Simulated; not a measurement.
## Geometry relaxation of HCl

HCl, computed with RKS r2SCAN-D4/aug-cc-pVTZ.

Figures and captions count atoms from 1; the log counts them from 0 in places.

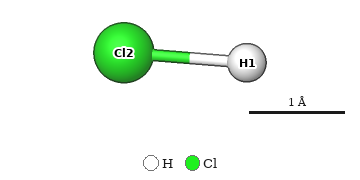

**Figure 1.** The starting structure (ball-and-stick view, seen at a tilt; atoms are numbered from 1 in the order of the input). Bond lengths as drawn: Cl–H 1.33 Å.

The input:
```yaml
crystal:
  periodic: [false, false, false]
  atoms:
    - { symbol: H, position_ang: [0.0, 0.0, 0.0] }
    - { symbol: Cl, position_ang: [1.33, 0.0, 0.0] }
basis:
  gaussian: { orbitals: aug-cc-pVTZ }
hamiltonian:
  xc: r2scan
  dispersion: d4
output:
  forces: true
relax:
  f_tol: 0.003
  max_steps: 120
```

Run as:
```bash
dft run input.yaml --threads 1 --pin off --max-ram 2560MiB --backend cpu --events-out ev --progress --plain --runs-dir out
```

Output:
```
The last accepted step is kept in [file] (removed where the run ends without a failure and the disk answers)
Engine: dft, x86_64-unknown-linux-gnu
Functional definition: r2SCAN
  parameter k0 = 0.174
  parameter k1 = 0.065
  parameter a1 = 4.9479
  exchange = r2scan_x(k0 = k0, k1 = k1, a1 = a1)
  correlation = r2scan_c
408 factors; their error is unknown
mean field evaluation 1: about -12538.5537 eV, gradient 9.7e0 eV
mean field evaluation 2: about -12538.5976 eV, gradient 9.8e0 eV
mean field evaluation 4: about -12538.7943 eV, gradient 4.5e-1 eV
mean field evaluation 8: about -12538.7800 eV, gradient 1.4e-3 eV
mean field -12538.77997638 eV, -460.7916650415 hartree, gradient 2.2e-5 eV, S^2 0.000000; 0 other end points of the search recorded, 0 dependent functions left out
the calculation of the forces begins
reference -12538.77998865 eV, -460.7916654927 hartree; 9, 9 occupied and 64, 64 virtual orbitals, 408 factors
relax step   1: F+E_penalty+E_count = -12538.78125322 eV  Δ(F+E_penalty+E_count) = +0.000e0 eV  max|allowed force component| = 1.352e0 eV/Å  Δτ_max = 0.0000 Å  (23 SCF iters, accepted)
these checks for a lower state are left out or cut short: starts, cluster_reference, orbital_swaps, neighbouring_geometries, increment
408 factors; their error is unknown
mean field evaluation 16: about -12538.8089 eV, gradient 1.0e-1 eV
mean field -12538.80891865 eV, -460.7927286506 hartree, gradient 1.5e-5 eV, S^2 0.000000; 0 other end points of the search recorded, 0 dependent functions left out
the calculation of the forces begins
reference -12538.80893087 eV, -460.7927290997 hartree; 9, 9 occupied and 64, 64 virtual orbitals, 408 factors
relax step   2: F+E_penalty+E_count = -12538.81018926 eV  Δ(F+E_penalty+E_count) = -2.894e-2 eV  max|allowed force component| = 5.618e-1 eV/Å  Δτ_max = 0.0149 Å  (28 SCF iters, accepted)
these checks for a lower state are left out or cut short: starts, cluster_reference, orbital_swaps, neighbouring_geometries, increment
408 factors; their error is unknown
mean field -12538.81419317 eV, -460.7929224853 hartree, gradient 1.6e-5 eV, S^2 0.000000; 0 other end points of the search recorded, 0 dependent functions left out
the calculation of the forces begins
reference -12538.81420534 eV, -460.7929229329 hartree; 9, 9 occupied and 64, 64 virtual orbitals, 408 factors
relax step   3: F+E_penalty+E_count = -12538.81545937 eV  Δ(F+E_penalty+E_count) = -5.270e-3 eV  max|allowed force component| = 4.843e-2 eV/Å  Δτ_max = 0.0100 Å  (28 SCF iters, accepted)
these checks for a lower state are left out or cut short: starts, cluster_reference, orbital_swaps, neighbouring_geometries, increment
408 factors; their error is unknown
mean field evaluation 32: about -12538.8142 eV, gradient 1.1e-1 eV
mean field -12538.81422578 eV, -460.7929236840 hartree, gradient 1.6e-5 eV, S^2 0.000000; 0 other end points of the search recorded, 0 dependent functions left out
the calculation of the forces begins
reference -12538.81423797 eV, -460.7929241317 hartree; 9, 9 occupied and 64, 64 virtual orbitals, 408 factors
relax step   4: F+E_penalty+E_count = -12538.81549244 eV  Δ(F+E_penalty+E_count) = -3.306e-5 eV  max|allowed force component| = 1.510e-2 eV/Å  Δτ_max = 0.0010 Å  (29 SCF iters, accepted)
these checks for a lower state are left out or cut short: starts, cluster_reference, orbital_swaps, neighbouring_geometries, increment
408 factors; their error is unknown
mean field -12538.81422948 eV, -460.7929238198 hartree, gradient 6.0e-5 eV, S^2 0.000000; 0 other end points of the search recorded, 0 dependent functions left out
the calculation of the forces begins
reference -12538.81424166 eV, -460.7929242675 hartree; 9, 9 occupied and 64, 64 virtual orbitals, 408 factors
relax step   5: F+E_penalty+E_count = -12538.81549603 eV  Δ(F+E_penalty+E_count) = -3.589e-6 eV  max|allowed force component| = 8.018e-6 eV/Å  Δτ_max = 0.0002 Å  (19 SCF iters, accepted)
```

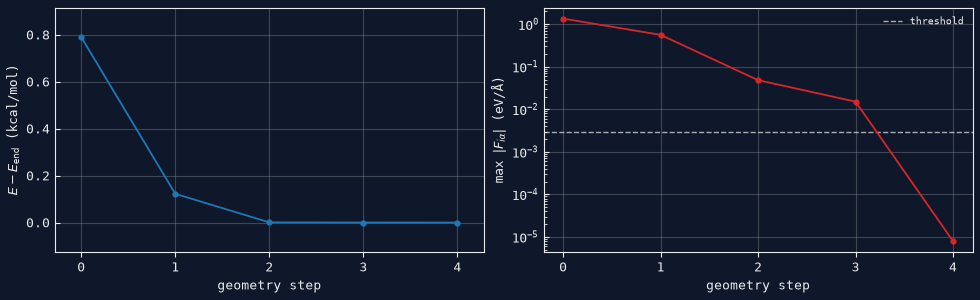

**Figure 2.** Progress of the relaxation, step by step (the first geometry is step 0 here and step 1 in the log).

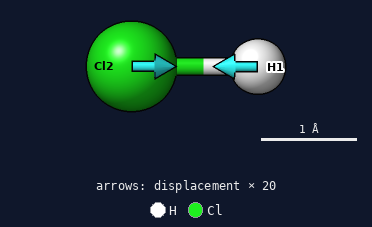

**Figure 3.** The starting structure with the displacements as teal arrows, magnified 20 times (ball-and-stick view, seen at a tilt). The two geometries are laid on each other by the best rigid fit. The energy falls by 0.79 kcal/mol in 4 geometry steps. The largest force component goes from 1.4 to under 0.0001 eV/Å. The largest moves after the best rigid fit, 0.024 Å, are those of H1 and Cl2. Largest moves by element: H 0.024 Å, Cl 0.024 Å. Among the contacts that change: H1–Cl2 1.330 → 1.282 Å. (Atoms are counted from 1 in the order of the input.)

```
408 factors; their error is unknown
mean field -12538.81422948 eV, -460.7929238198 hartree, gradient 6.0e-5 eV, S^2 0.000000; 1 other end points of the search recorded, 0 dependent functions left out
the calculation of the forces begins
reference -12538.81424166 eV, -460.7929242675 hartree; 9, 9 occupied and 64, 64 virtual orbitals, 408 factors
Total energy: -12538.81550821 eV, -460.7929708122 hartree
Atom 0 at     0.024230    -0.000000    -0.000000 Å, force     0.000008    -0.000000    -0.000000 eV/Å
Atom 1 at     1.305770     0.000000     0.000000 Å, force    -0.000008     0.000000     0.000000 eV/Å
Dipole moment:    -0.238195     0.000000     0.000000 e Å
```

Trajectory as extended XYZ (Å, eV, eV/Å), 5 frames, from step=1 to step=5:
```
2
Properties=species:S:1:pos:R:3:forces:R:3 step=1 energy=-12538.78125
H     0.0000    0.0000    0.0000    1.3523   0.0000   0.0000
Cl    1.3300    0.0000    0.0000   -1.3523   0.0000   0.0000
2
Properties=species:S:1:pos:R:3:forces:R:3 step=2 energy=-12538.81019
H     0.0149    0.0000    0.0000    0.5618   0.0000   0.0000
Cl    1.3151    0.0000    0.0000   -0.5618   0.0000   0.0000
2
Properties=species:S:1:pos:R:3:forces:R:3 step=3 energy=-12538.81546
H     0.0250    0.0000    0.0000   -0.0484   0.0000   0.0000
Cl    1.3050    0.0000    0.0000    0.0484   0.0000   0.0000
2
Properties=species:S:1:pos:R:3:forces:R:3 step=4 energy=-12538.81549
H     0.0240    0.0000    0.0000    0.0151   0.0000   0.0000
Cl    1.3060    0.0000    0.0000   -0.0151   0.0000   0.0000
2
Properties=species:S:1:pos:R:3:forces:R:3 step=5 energy=-12538.81550
H     0.0242    0.0000    0.0000    0.0000   0.0000   0.0000
Cl    1.3058    0.0000    0.0000    0.0000   0.0000   0.0000
```

Key numbers:

| quantity | value |
| --- | --- |
| outcome | converged |
| total energy | −12538.8155 eV |
| mean-field energy | −12538.8142 eV |
| largest force (length of the vector) at the end | under 0.001 eV/Å |
| hardware | 1 thread of AMD EPYC (Zen 3), 189 GiB of memory available, shared host |
| wall time | 13 s |
| peak memory | 0.11 GiB |
